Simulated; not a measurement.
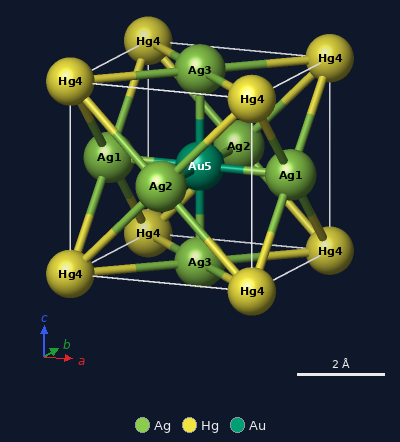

Fig. 1: The starting structure (ball-and-stick view of the cell of the calculation, seen slightly off an axis; atoms are numbered from 1 in the order of the input). An atom can appear more than once, as a periodic image.

Ag$_{3}$HgAu: geometry relaxation (part 1 of 2)

The run: geometry relaxation of Ag$_{3}$HgAu (Pm-3m, 5 atoms in the cell). Method and program: DFT PBE, scalar-relativistic, plane waves, PAW, no spin polarisation.

The structure was made by swapping elements on the sites of another compound; it need not be a known phase. It belongs to a series of runs on one base structure; here: cubic perovskite type (Pm-3m, No. 221). Figures and captions count atoms from 1; the log counts them from 0 in places.

## The program's output
```
Engine: dft, aarch64-unknown-linux-gnu
Pseudopotentials: kind: paw
Pseudopotential: Ag, paw, valence charge 19, recommended cutoff 420 eV (normal), Ag.paw
Pseudopotential: Hg, paw, valence charge 20, recommended cutoff 420 eV (normal), Hg.paw
Pseudopotential: Au, paw, valence charge 19, recommended cutoff 420 eV (normal), Au.paw
Functional definition: PBE
  parameter kappa = 0.804
  parameter beta = 0.06672455060314922
  exchange = pbe_x(kappa = kappa, mu = beta*pi^2/3)
  correlation = pbe_c(beta = beta)
Crystal: 5 atoms, lattice volume = 96.814 Å³
Basis set: ecut = 420 eV, 1863 PW (Γ), exchange–correlation on 64×64×64 points (8 copies of the dense FFT grid, shifted against one another)
Bands: 58, of which v1, the nominal top of the filled ones, is band 48 counted from 1 (47 counted from 0)
Symmetry: 48 space group operations
Space group: Pm-3m (ITA 221), of the structure as read, at distance tolerance 4.6e-5 Å
k-points: 10 of 64
Non-local potential: Ag, projectors of the file, l = 0: 3, l = 1: 2, l = 2: 2, l = 3: 1
Non-local potential: Hg, projectors of the file, l = 0: 3, l = 1: 2, l = 2: 2, l = 3: 1
Non-local potential: Au, projectors of the file, l = 0: 3, l = 1: 2, l = 2: 2, l = 3: 1
PAW form: soft (Blöchl's): semilocal exchange-correlation on the pseudo side does not see the compensation charge
PAW one-centre angular grid: Ag, 590 points (default); XC on 64 Gauss nodes
PAW one-centre angular grid: Hg, 590 points (default); XC on 64 Gauss nodes
PAW one-centre angular grid: Au, 590 points (default); XC on 64 Gauss nodes
Initial density: superposition of atomic densities (neutral atoms: chi_scale 0, normalization atom), corrected by the library's trained network
Initial wavefunctions: pseudopotential atomic-orbital guess
Functional: x = pbe(κ = 0.804, μ = 0.2195149727645171), c = pbe(β = 0.06672455060314922)
SCF iter   1: F=—  HF=-49727.926651 eV  |F-HF|=—  |Δ(HF+E_count)|=         —  Δρ=4.89e-3  dr2=1.75e-2  ethr=1.77e-3  ⟨swp⟩=5.7  Hψ=2019  notcnv=0  defer=13
preconditioner: auto → Kerker (q_TF=auto, 2.724 Å⁻¹)  [metal: Δε(μ)=0.053 eV  Ē_g=11.065 eV  σ=0.100 eV  W_gap=0.28  n_scr=26 (ndim 8)  ℏωp=28.2 eV  f_vac=0.007  D(μ)=2.99/eV (n_scr^D=18)]
SCF iter   2: F=—  HF=-49727.926238 eV  |F-HF|=—  |Δ(HF+E_count)|=   4.13e-4  Δρ=2.48e-3  dr2=4.59e-3  ethr=1.82e-5  ⟨swp⟩=2.0  Hψ=819  notcnv=0  defer=17
SCF iter   3: F=—  HF=-49727.925503 eV  |F-HF|=—  |Δ(HF+E_count)|=   7.35e-4  Δρ=7.55e-4  dr2=6.05e-4  ethr=4.78e-6  ⟨swp⟩=2.0  Hψ=677  notcnv=0  defer=17
SCF iter   4: F=—  HF=-49727.925498 eV  |F-HF|=—  |Δ(HF+E_count)|=   4.46e-6  Δρ=2.34e-4  dr2=5.27e-5  ethr=6.30e-7  ⟨swp⟩=2.1  Hψ=794  notcnv=0  defer=17
SCF iter   5: F=—  HF=-49727.925547 eV  |F-HF|=—  |Δ(HF+E_count)|=   4.85e-5  Δρ=5.35e-5  dr2=3.20e-6  ethr=5.49e-8  ⟨swp⟩=2.0  Hψ=815  notcnv=0  defer=17
SCF iter   6: F=—  HF=-49727.925548 eV  |F-HF|=—  |Δ(HF+E_count)|=   8.86e-7  Δρ=1.90e-5  dr2=3.80e-7  ethr=3.33e-9  ⟨swp⟩=2.0  Hψ=775  notcnv=0  defer=17
SCF iter   7: F=-49727.925548 eV  HF=-49727.925548 eV  |F-HF|=9.88e-9  |Δ(HF+E_count)|=   9.31e-8  Δρ=7.87e-6  dr2=7.63e-8  ethr=1.04e-10  ⟨swp⟩=9.5  Hψ=2451  notcnv=0
SCF 1 converged in 7 iterations: F = -49727.925548 eV  dr2 = 7.63e-8
  greatest PAW one-centre occupation: 1.000 electrons in one spin orbital (limit 2), on the Ag atom at site 1 (counted from 0), in its partial waves of l = 0
relax step   1: F+E_penalty+E_count = -49727.92554766 eV  Δ(F+E_penalty+E_count) = +0.000e0 eV  max|allowed force component| = 6.605e-29 eV/Å  Δτ_max = 0.0000 Å  P = +40.561 GPa  Ω = 96.814 Å³  (7 SCF iters, dr2 threshold 1.00e-7 eV, accepted)
Crystal: 5 atoms, lattice volume = 111.674 Å³
Basis set: ecut = 420 eV, 2109 PW (Γ), exchange–correlation on 64×64×64 points (8 copies of the dense FFT grid, shifted against one another)
Initial density: handed on by an earlier stage of this run
Initial wavefunctions: those handed on with the density
iter 1 solved again at ethr=1.08e-4 eV; its pass at ethr=3.10e-3 eV (dr2=1.04e-1 eV) is discarded
SCF iter   1: F=—  HF=-49730.478321 eV  |F-HF|=—  |Δ(HF+E_count)|=         —  Δρ=7.54e-3  dr2=1.05e-1  ethr=1.08e-4  ⟨swp⟩=1.8  Hψ=2931  notcnv=0
preconditioner: auto → LDOS  [metal: Δε(μ)=0.110 eV  Ē_g=10.138 eV  σ=0.100 eV  W_gap=0.48  n_scr=32 (ndim 8)  ℏωp=26.3 eV  f_vac=0.018  D(μ)=4.83/eV (n_scr^D=32)  β→1.0]
SCF iter   2: F=—  HF=-49730.451519 eV  |F-HF|=—  |Δ(HF+E_count)|=   2.68e-2  Δρ=5.98e-3  dr2=2.62e-2  ethr=1.08e-4  ⟨swp⟩=2.0  Hψ=957  notcnv=0
SCF iter   3: F=—  HF=-49730.451323 eV  |F-HF|=—  |Δ(HF+E_count)|=   1.95e-4  Δρ=2.47e-3  dr2=7.56e-3  ethr=2.73e-5  ⟨swp⟩=2.0  Hψ=1112  notcnv=0
SCF iter   4: F=—  HF=-49730.449722 eV  |F-HF|=—  |Δ(HF+E_count)|=   1.60e-3  Δρ=7.76e-4  dr2=1.13e-3  ethr=7.87e-6  ⟨swp⟩=2.6  Hψ=887  notcnv=0
SCF iter   5: F=—  HF=-49730.449505 eV  |F-HF|=—  |Δ(HF+E_count)|=   2.17e-4  Δρ=2.41e-4  dr2=7.17e-5  ethr=1.18e-6  ⟨swp⟩=2.0  Hψ=808  notcnv=0
SCF iter   6: F=—  HF=-49730.449305 eV  |F-HF|=—  |Δ(HF+E_count)|=   1.99e-4  Δρ=4.29e-5  dr2=2.16e-6  ethr=7.47e-8  ⟨swp⟩=2.0  Hψ=795  notcnv=0
SCF iter   7: F=-49730.449306 eV  HF=-49730.449306 eV  |F-HF|=8.14e-8  |Δ(HF+E_count)|=   8.64e-7  Δρ=1.01e-5  dr2=1.64e-7  ethr=5.21e-10  ⟨swp⟩=8.2  Hψ=2400  notcnv=0
SCF 2 converged in 7 iterations: F = -49730.449306 eV  dr2 = 1.64e-7
  greatest PAW one-centre occupation: 1.000 electrons in one spin orbital (limit 2), on the Ag atom at site 2 (counted from 0), in its partial waves of l = 0
relax step   2: F+E_penalty+E_count = -49730.44930623 eV  Δ(F+E_penalty+E_count) = -2.524e0 eV  max|allowed force component| = 2.503e-29 eV/Å  Δτ_max = 0.0000 Å  P = +16.929 GPa  Ω = 111.674 Å³  energy of the carried Pulay correction = -6.509e-3 eV  (7 SCF iters, dr2 threshold 5.00e-7 eV, accepted)
Crystal: 5 atoms, lattice volume = 125.419 Å³
Basis set: ecut = 420 eV, 2469 PW (Γ), exchange–correlation on 64×64×64 points (8 copies of the dense FFT grid, shifted against one another)
iter 1 solved again at ethr=8.22e-5 eV; its pass at ethr=3.10e-3 eV (dr2=7.89e-2 eV) is discarded
SCF iter   1: F=—  HF=-49731.406202 eV  |F-HF|=—  |Δ(HF+E_count)|=         —  Δρ=6.50e-3  dr2=8.74e-2  ethr=8.22e-5  ⟨swp⟩=1.6  Hψ=2404  notcnv=0
preconditioner: auto → LDOS  [metal: Δε(μ)=0.086 eV  Ē_g=9.522 eV  σ=0.100 eV  W_gap=0.46  n_scr=32 (ndim 8)  ℏωp=24.8 eV  f_vac=0.039  D(μ)=6.10/eV (n_scr^D=56)  β→1.0]
SCF iter   2: F=—  HF=-49731.384148 eV  |F-HF|=—  |Δ(HF+E_count)|=   2.21e-2  Δρ=5.44e-3  dr2=2.51e-2  ethr=8.22e-5  ⟨swp⟩=2.0  Hψ=945  notcnv=0
SCF iter   3: F=—  HF=-49731.384180 eV  |F-HF|=—  |Δ(HF+E_count)|=   3.20e-5  Δρ=2.20e-3  dr2=7.11e-3  ethr=2.61e-5  ⟨swp⟩=2.0  Hψ=1047  notcnv=0
SCF iter   4: F=—  HF=-49731.382802 eV  |F-HF|=—  |Δ(HF+E_count)|=   1.38e-3  Δρ=6.73e-4  dr2=1.10e-3  ethr=7.41e-6  ⟨swp⟩=2.5  Hψ=943  notcnv=0
SCF iter   5: F=—  HF=-49731.382650 eV  |F-HF|=—  |Δ(HF+E_count)|=   1.52e-4  Δρ=2.33e-4  dr2=6.41e-5  ethr=1.14e-6  ⟨swp⟩=2.2  Hψ=826  notcnv=0
SCF iter   6: F=—  HF=-49731.382544 eV  |F-HF|=—  |Δ(HF+E_count)|=   1.06e-4  Δρ=6.21e-5  dr2=4.57e-6  ethr=6.67e-8  ⟨swp⟩=2.0  Hψ=961  notcnv=0
SCF iter   7: F=-49731.382546 eV  HF=-49731.382546 eV  |F-HF|=1.15e-7  |Δ(HF+E_count)|=   2.30e-6  Δρ=1.44e-5  dr2=3.13e-7  ethr=5.21e-10  ⟨swp⟩=6.9  Hψ=2518  notcnv=0
SCF 3 converged in 7 iterations: F = -49731.382546 eV  dr2 = 3.13e-7
  greatest PAW one-centre occupation: 1.000 electrons in one spin orbital (limit 2), on the Au atom at site 4 (counted from 0), in its partial waves of l = 0
relax step   3: F+E_penalty+E_count = -49731.38254589 eV  Δ(F+E_penalty+E_count) = -9.332e-1 eV  max|allowed force component| = 3.219e-29 eV/Å  Δτ_max = 0.0000 Å  P = +6.061 GPa  Ω = 125.419 Å³  energy of the carried Pulay correction = -1.176e-2 eV  (7 SCF iters, dr2 threshold 5.00e-7 eV, accepted)
Crystal: 5 atoms, lattice volume = 137.411 Å³
Basis set: ecut = 420 eV, 2721 PW (Γ), exchange–correlation on 64×64×64 points (8 copies of the dense FFT grid, shifted against one another)
iter 1 solved again at ethr=6.54e-5 eV; its pass at ethr=3.10e-3 eV (dr2=6.28e-2 eV) is discarded
SCF iter   1: F=—  HF=-49731.620516 eV  |F-HF|=—  |Δ(HF+E_count)|=         —  Δρ=5.34e-3  dr2=6.92e-2  ethr=6.54e-5  ⟨swp⟩=1.2  Hψ=2399  notcnv=0
preconditioner: auto → LDOS  [metal: Δε(μ)=0.089 eV  Ē_g=9.043 eV  σ=0.100 eV  W_gap=0.43  n_scr=32 (ndim 8)  ℏωp=23.7 eV  f_vac=0.061  D(μ)=4.69/eV (n_scr^D=32)  β→1.0]
SCF iter   2: F=—  HF=-49731.604202 eV  |F-HF|=—  |Δ(HF+E_count)|=   1.63e-2  Δρ=4.26e-3  dr2=1.77e-2  ethr=6.54e-5  ⟨swp⟩=2.0  Hψ=915  notcnv=0
SCF iter   3: F=—  HF=-49731.603267 eV  |F-HF|=—  |Δ(HF+E_count)|=   9.35e-4  Δρ=1.91e-3  dr2=5.84e-3  ethr=1.85e-5  ⟨swp⟩=2.0  Hψ=1060  notcnv=0
SCF iter   4: F=—  HF=-49731.602016 eV  |F-HF|=—  |Δ(HF+E_count)|=   1.25e-3  Δρ=6.13e-4  dr2=1.02e-3  ethr=6.09e-6  ⟨swp⟩=2.1  Hψ=789  notcnv=0
SCF iter   5: F=—  HF=-49731.601847 eV  |F-HF|=—  |Δ(HF+E_count)|=   1.69e-4  Δρ=1.82e-4  dr2=6.74e-5  ethr=1.06e-6  ⟨swp⟩=2.1  Hψ=817  notcnv=0
SCF iter   6: F=—  HF=-49731.602401 eV  |F-HF|=—  |Δ(HF+E_count)|=   5.54e-4  Δρ=4.75e-5  dr2=4.13e-6  ethr=7.02e-8  ⟨swp⟩=2.0  Hψ=996  notcnv=0
SCF iter   7: F=-49731.602402 eV  HF=-49731.602402 eV  |F-HF|=9.19e-8  |Δ(HF+E_count)|=   1.55e-6  Δρ=1.00e-5  dr2=1.91e-7  ethr=5.21e-10  ⟨swp⟩=6.2  Hψ=2554  notcnv=0
SCF 4 converged in 7 iterations: F = -49731.602402 eV  dr2 = 1.91e-7
  greatest PAW one-centre occupation: 1.001 electrons in one spin orbital (limit 2), on the Au atom at site 4 (counted from 0), in its partial waves of l = 0
relax step   4: F+E_penalty+E_count = -49731.60240238 eV  Δ(F+E_penalty+E_count) = -2.199e-1 eV  max|allowed force component| = 1.334e-28 eV/Å  Δτ_max = 0.0000 Å  P = +0.196 GPa  Ω = 137.411 Å³  energy of the carried Pulay correction = -1.585e-2 eV  (7 SCF iters, dr2 threshold 5.00e-7 eV, accepted)
Basis set: ecut = 420 eV, 2721 PW (Γ), exchange–correlation on 72×72×72 points (8 copies of the dense FFT grid, shifted against one another)
Initial wavefunctions: pseudopotential atomic-orbital guess (no wavefunctions were taken with the density)
iter 1 solved again at ethr=1.27e-6 eV; its pass at ethr=3.10e-3 eV (dr2=1.22e-3 eV) is discarded
SCF iter   1: F=—  HF=-49731.610839 eV  |F-HF|=—  |Δ(HF+E_count)|=         —  Δρ=2.80e-3  dr2=9.09e-4  ethr=1.27e-6  ⟨swp⟩=2.9  Hψ=3459  notcnv=0
preconditioner: auto → LDOS  [metal: Δε(μ)=0.097 eV  Ē_g=8.980 eV  σ=0.100 eV  W_gap=0.45  n_scr=32 (ndim 8)  ℏωp=23.7 eV  f_vac=0.064  D(μ)=4.29/eV (n_scr^D=26)  β→1.0]
SCF iter   2: F=—  HF=-49731.674637 eV  |F-HF|=—  |Δ(HF+E_count)|=   6.38e-2  Δρ=1.24e-3  dr2=1.79e-3  ethr=9.47e-7  ⟨swp⟩=2.1  Hψ=1064  notcnv=0
SCF iter   3: F=—  HF=-49731.673301 eV  |F-HF|=—  |Δ(HF+E_count)|=   1.34e-3  Δρ=3.29e-4  dr2=1.68e-5  ethr=9.47e-7  ⟨swp⟩=2.0  Hψ=1039  notcnv=0
SCF iter   4: F=—  HF=-49731.674162 eV  |F-HF|=—  |Δ(HF+E_count)|=   8.61e-4  Δρ=4.88e-5  dr2=3.14e-6  ethr=1.75e-8  ⟨swp⟩=2.0  Hψ=1040  notcnv=0
SCF iter   5: F=—  HF=-49731.674141 eV  |F-HF|=—  |Δ(HF+E_count)|=   2.10e-5  Δρ=1.86e-5  dr2=5.53e-7  ethr=3.27e-9  ⟨swp⟩=2.0  Hψ=1054  notcnv=0
SCF iter   6: F=—  HF=-49731.674141 eV  |F-HF|=—  |Δ(HF+E_count)|=   1.33e-7  Δρ=7.97e-6  dr2=1.68e-7  ethr=5.76e-10  ⟨swp⟩=2.0  Hψ=834  notcnv=0
SCF iter   7: F=—  HF=-49731.674141 eV  |F-HF|=—  |Δ(HF+E_count)|=   6.20e-8  Δρ=2.85e-6  dr2=2.47e-8  ethr=1.75e-10  ⟨swp⟩=2.0  Hψ=841  notcnv=0
SCF iter   8: F=-49731.674141 eV  HF=-49731.674141 eV  |F-HF|=7.28e-11  |Δ(HF+E_count)|=   1.19e-9  Δρ=3.21e-7  dr2=1.71e-10  ethr=3.33e-12  ⟨swp⟩=3.8  Hψ=2175  notcnv=0
SCF 5 converged in 8 iterations: F = -49731.674141 eV  dr2 = 1.71e-10
relax step   5: F+E_penalty+E_count = -49731.67414114 eV  Δ(F+E_penalty+E_count) = -7.174e-2 eV  max|allowed force component| = 2.135e-28 eV/Å  Δτ_max = 0.0000 Å  P = +1.411 GPa  Ω = 137.411 Å³  stress off target by 1.41e0 GPa  SCF on the basis re-selected at this cell (its energy is not comparable with the rows above)  (8 SCF iters)
basis re-selected at this cell: Δ(F+E_penalty+E_count) = -7.174e-2 eV, ΔP = +1.215 GPa vs the last step (what re-selecting the basis moved, of the pressure what is left beyond the Pulay correction that the steps carried, after the strain that the cell walked since its last selection, with what the two solves' SCF thresholds leave and, on support functions, any second-order correction that the steps lacked; it is no measure of the basis error at this ecutwfc). The dense FFT grid was sized anew with the basis: this SCF ran on 36×36×36 points, the steps before it on 32×32×32, so part of this shift can come from that change (see relax.cell in the input reference). This SCF's stress stands 1.41e0 GPa from its target on what of the cell is left free (relax.cell.stress_tol is 4.00e-1 GPa) and its largest allowed force component is 2.14e-28 eV/Å (relax.f_tol is 4.00e-2 eV/Å): not within both, so this SCF does not close the relaxation
Crystal: 5 atoms, lattice volume = 141.288 Å³
Basis set: ecut = 420 eV, 2777 PW (Γ), exchange–correlation on 72×72×72 points (8 copies of the dense FFT grid, shifted against one another)
iter 1 solved again at ethr=6.95e-6 eV; its pass at ethr=3.10e-3 eV (dr2=6.67e-3 eV) is discarded
SCF iter   1: F=—  HF=-49731.695124 eV  |F-HF|=—  |Δ(HF+E_count)|=         —  Δρ=1.65e-3  dr2=7.66e-3  ethr=6.95e-6  ⟨swp⟩=1.9  Hψ=2348  notcnv=0
preconditioner: auto → LDOS  [metal: Δε(μ)=0.088 eV  Ē_g=8.857 eV  σ=0.100 eV  W_gap=0.41  n_scr=32 (ndim 8)  ℏωp=23.4 eV  f_vac=0.068  D(μ)=4.25/eV (n_scr^D=26)  β→1.0]
SCF iter   2: F=—  HF=-49731.693994 eV  |F-HF|=—  |Δ(HF+E_count)|=   1.13e-3  Δρ=1.76e-3  dr2=3.47e-3  ethr=6.95e-6  ⟨swp⟩=2.0  Hψ=979  notcnv=0
SCF iter   3: F=—  HF=-49731.693169 eV  |F-HF|=—  |Δ(HF+E_count)|=   8.24e-4  Δρ=3.91e-4  dr2=3.80e-4  ethr=3.61e-6  ⟨swp⟩=2.0  Hψ=978  notcnv=0
SCF iter   4: F=—  HF=-49731.693117 eV  |F-HF|=—  |Δ(HF+E_count)|=   5.20e-5  Δρ=1.51e-4  dr2=6.14e-5  ethr=3.95e-7  ⟨swp⟩=2.0  Hψ=768  notcnv=0
SCF iter   5: F=—  HF=-49731.693111 eV  |F-HF|=—  |Δ(HF+E_count)|=   6.91e-6  Δρ=5.80e-5  dr2=6.04e-6  ethr=6.40e-8  ⟨swp⟩=2.0  Hψ=826  notcnv=0
SCF iter   6: F=-49731.693111 eV  HF=-49731.693111 eV  |F-HF|=7.08e-8  |Δ(HF+E_count)|=   4.32e-8  Δρ=1.19e-5  dr2=2.62e-7  ethr=5.21e-10  ⟨swp⟩=4.3  Hψ=2509  notcnv=0
SCF 6 converged in 6 iterations: F = -49731.693111 eV  dr2 = 2.62e-7
  greatest PAW one-centre occupation: 1.000 electrons in one spin orbital (limit 2), on the Ag atom at site 0 (counted from 0), in its partial waves of l = 0
relax step   6: F+E_penalty+E_count = -49731.69311064 eV  Δ(F+E_penalty+E_count) = -1.897e-2 eV  max|allowed force component| = 4.502e-29 eV/Å  Δτ_max = 0.0000 Å  P = +0.290 GPa  Ω = 141.288 Å³  energy of the carried Pulay correction = -1.212e-3 eV  (6 SCF iters, dr2 threshold 5.00e-7 eV, accepted)
iter 1 solved again at ethr=1.35e-7 eV; its pass at ethr=3.10e-3 eV (dr2=1.30e-4 eV) is discarded
SCF iter   1: F=—  HF=-49731.693468 eV  |F-HF|=—  |Δ(HF+E_count)|=         —  Δρ=1.93e-4  dr2=2.57e-6  ethr=1.35e-7  ⟨swp⟩=3.1  Hψ=3446  notcnv=0
preconditioner: auto → LDOS  [metal: Δε(μ)=0.092 eV  Ē_g=8.836 eV  σ=0.100 eV  W_gap=0.42  n_scr=32 (ndim 8)  ℏωp=23.4 eV  f_vac=0.068  D(μ)=4.14/eV (n_scr^D=26)  β→1.0]
SCF iter   2: F=—  HF=-49731.694312 eV  |F-HF|=—  |Δ(HF+E_count)|=   8.44e-4  Δρ=2.98e-5  dr2=8.69e-7  ethr=2.68e-9  ⟨swp⟩=2.0  Hψ=1060  notcnv=0
SCF iter   3: F=—  HF=-49731.694311 eV  |F-HF|=—  |Δ(HF+E_count)|=   4.47e-7  Δρ=2.04e-5  dr2=4.69e-7  ethr=9.05e-10  ⟨swp⟩=2.0  Hψ=1039  notcnv=0
SCF iter   4: F=—  HF=-49731.694311 eV  |F-HF|=—  |Δ(HF+E_count)|=   1.67e-7  Δρ=8.22e-6  dr2=7.56e-8  ethr=4.88e-10  ⟨swp⟩=2.2  Hψ=781  notcnv=0
SCF iter   5: F=—  HF=-49731.694311 eV  |F-HF|=—  |Δ(HF+E_count)|=   8.61e-9  Δρ=2.19e-6  dr2=5.22e-9  ethr=7.87e-11  ⟨swp⟩=2.0  Hψ=842  notcnv=0
SCF iter   6: F=-49731.694311 eV  HF=-49731.694311 eV  |F-HF|=5.24e-10  |Δ(HF+E_count)|=   4.76e-9  Δρ=2.81e-7  dr2=1.58e-10  ethr=3.33e-12  ⟨swp⟩=5.4  Hψ=1976  notcnv=0
SCF 7 converged in 6 iterations: F = -49731.694311 eV  dr2 = 1.58e-10
relax step   7: F+E_penalty+E_count = -49731.69431132 eV  Δ(F+E_penalty+E_count) = -1.201e-3 eV  max|allowed force component| = 1.883e-29 eV/Å  Δτ_max = 0.0000 Å  P = +0.283 GPa  Ω = 141.288 Å³  stress off target by 2.83e-1 GPa  SCF on the basis re-selected at this cell (its energy is not comparable with the rows above)  (6 SCF iters)
```

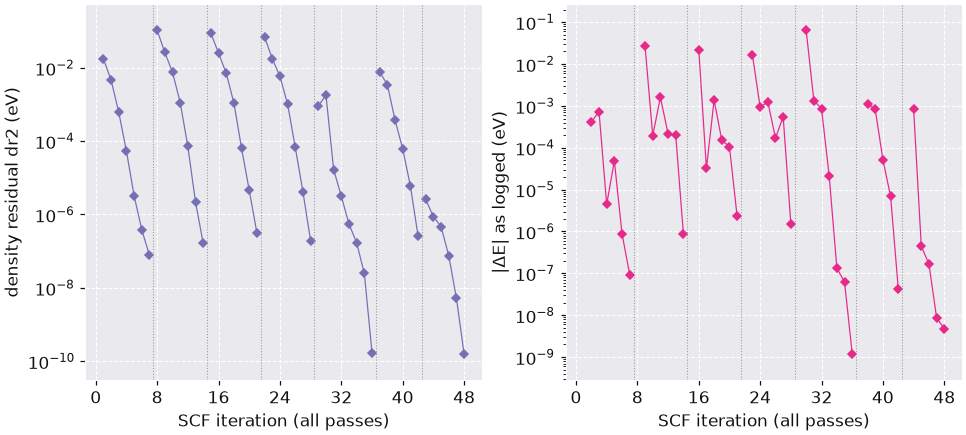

Fig. 2: Convergence of the self-consistent field: density residual dr2 and size of the energy change against the SCF iteration. The dotted lines part the SCF passes of the relaxation: geometry steps, rejected trials and re-solves on a re-selected basis. The 7 passes take 6 to 8 iterations each, 48 in all.

Timing: the PBE cell relaxation behind this (5 atoms in its input) took 29 s of wall time on one thread of Arm Neoverse V2, with a peak memory of 0.43 GiB. Launch command: `dft run input.yaml --threads 1 --pin off --max-ram 2560MiB --backend cpu --events-out ev --progress --plain --runs-dir out`. The host was shared, so the time is rough. The program was a development build.
